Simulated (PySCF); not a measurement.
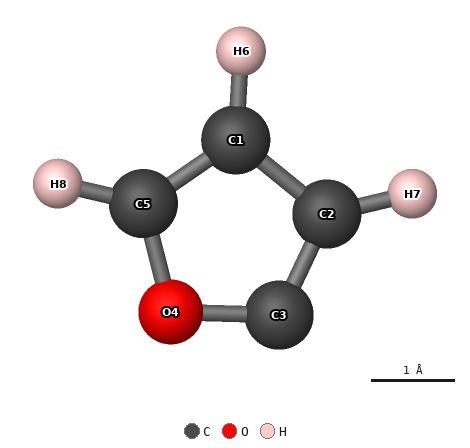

Fig. 1: The structure as given in the input (ball-and-stick view, seen on its broad side; atoms are numbered from 1 in the order of the input). Bond lengths as drawn: C–C 1.35 to 1.43 Å, C–H 1.07 Å and C–O 1.32 to 1.35 Å.

**Geometry relaxation of C4H3O**

- system: C4H3O, multiplicity 2
- method: PBE0-D3(BJ)/def2-SVP geometry optimisation, gas phase (PySCF 2.14.0)

**What the program printed**
```
step   0  E = -228.90055016  max force = 0.012195
step   1  E = -228.90152235  max force = 0.002606
step   2  E = -228.90153433  max force = 0.000153
optimisation converged
```

**Trajectory as extended XYZ (Å, eV, eV/Å), 3 frames, from step=0 to step=2**
```
8
Properties=species:S:1:pos:R:3:forces:R:3 step=0 energy=-6228.70123
C     0.3901    0.9149   -0.2485    0.0262  -0.4066   0.1442
C    -0.9253    0.3590   -0.2916    0.1464  -0.1137   0.0580
C    -0.7492   -0.9031    0.1570   -0.0476  -0.4160   0.1350
O     0.5020   -1.1858    0.4683   -0.1792  -0.3117   0.0704
C     1.2138   -0.0628    0.2195   -0.1590   0.4925  -0.1934
H     0.6550    1.9125   -0.5343    0.2690   0.6052  -0.1521
H    -1.8281    0.8351   -0.6061   -0.6271   0.2829  -0.2030
H     2.2671   -0.0917    0.4136    0.5712  -0.1327   0.1408
8
Properties=species:S:1:pos:R:3:forces:R:3 step=1 energy=-6228.72768
C     0.3867    0.9196   -0.2489    0.0305   0.1340  -0.0418
C    -0.9358    0.3544   -0.2890   -0.1039   0.0600  -0.0345
C    -0.7487   -0.9126    0.1604    0.0316  -0.0227   0.0085
O     0.5043   -1.1886    0.4646    0.0031  -0.0015   0.0029
C     1.2200   -0.0518    0.2130    0.0675  -0.0975   0.0458
H     0.6715    1.9329   -0.5337   -0.0211  -0.0595   0.0170
H    -1.8625    0.8290   -0.6041    0.0444  -0.0317   0.0197
H     2.2874   -0.1072    0.4150   -0.0520   0.0190  -0.0176
8
Properties=species:S:1:pos:R:3:forces:R:3 step=2 energy=-6228.72801
C     0.3877    0.9206   -0.2480    0.0032  -0.0015   0.0010
C    -0.9367    0.3569   -0.2869   -0.0004  -0.0024  -0.0014
C    -0.7488   -0.9118    0.1593   -0.0079   0.0028  -0.0014
O     0.5038   -1.1904    0.4617    0.0074   0.0047  -0.0015
C     1.2202   -0.0547    0.2114   -0.0010   0.0031   0.0003
H     0.6728    1.9326   -0.5307    0.0001  -0.0027   0.0016
H    -1.8633    0.8305   -0.5990    0.0024  -0.0019   0.0030
H     2.2870   -0.1082    0.4099   -0.0037  -0.0020  -0.0017
```

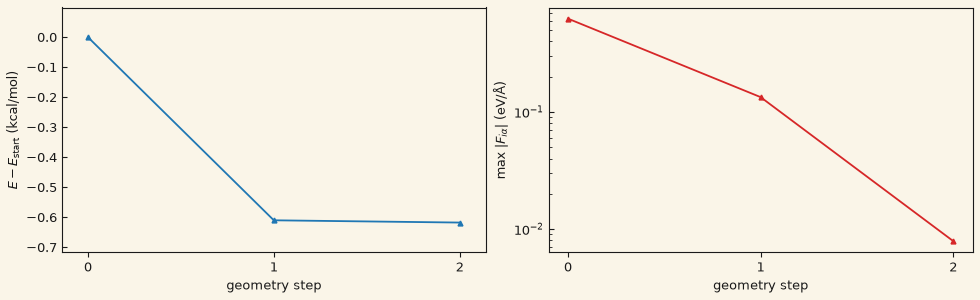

Fig. 2: Progress of the relaxation, step by step (steps are counted from 0).

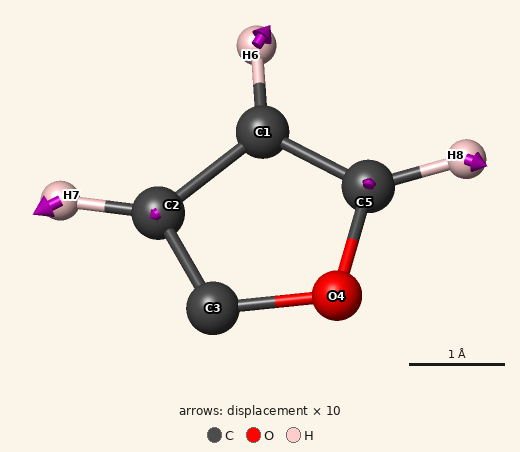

Fig. 3: The starting structure with the displacements as pink arrows, magnified 10 times (ball-and-stick view, seen at an oblique angle). The two geometries are laid on each other by the best rigid fit. Over 2 geometry steps the energy falls by 0.62 kcal/mol. The largest force component goes from 0.63 to 0.0079 eV/Å. H7 moves most after the best rigid fit: 0.033 Å. By element the largest moves are H 0.033 Å, C 0.011 Å, O 0.002 Å. Among the contacts that change: C1–H6 1.071 → 1.089 Å, O4–C5 1.353 → 1.366 Å, C1–C2 1.429 → 1.440 Å, C2–C3 1.351 → 1.358 Å. (Atoms are counted from 1 in the order of the input.)

This output came from the following input.

**The input**
```
{"job": {"xc": "PBE0", "basis": "def2-SVP", "d3": "d3bj", "grid": 1, "kind": "geom"}, "charge": 0, "multiplicity": 2}
C      0.390049     0.914849    -0.248544
C     -0.925280     0.358984    -0.291572
C     -0.749241    -0.903070     0.156946
O      0.501991    -1.185768     0.468297
C      1.213787    -0.062751     0.219529
H      0.655022     1.912514    -0.534282
H     -1.828150     0.835134    -0.606100
H      2.267118    -0.091676     0.413622
```

The first line tells a small driver script what to run in PySCF; the rest is the geometry in Å.

Command:
```bash
OMP_NUM_THREADS=1 python <driver script> task.json out
```

**Summary**

```csv
quantity,value
outcome,converged
total energy,−228.901534 hartree
⟨S²⟩,0.765
dipole moment,1.27 D
point group,Cs
hardware,"1 CPU thread, shared host"
wall time,15 s
peak memory,0.4 GiB
```

Hardware: one thread of Arm Neoverse N1. The machine was shared with other jobs.
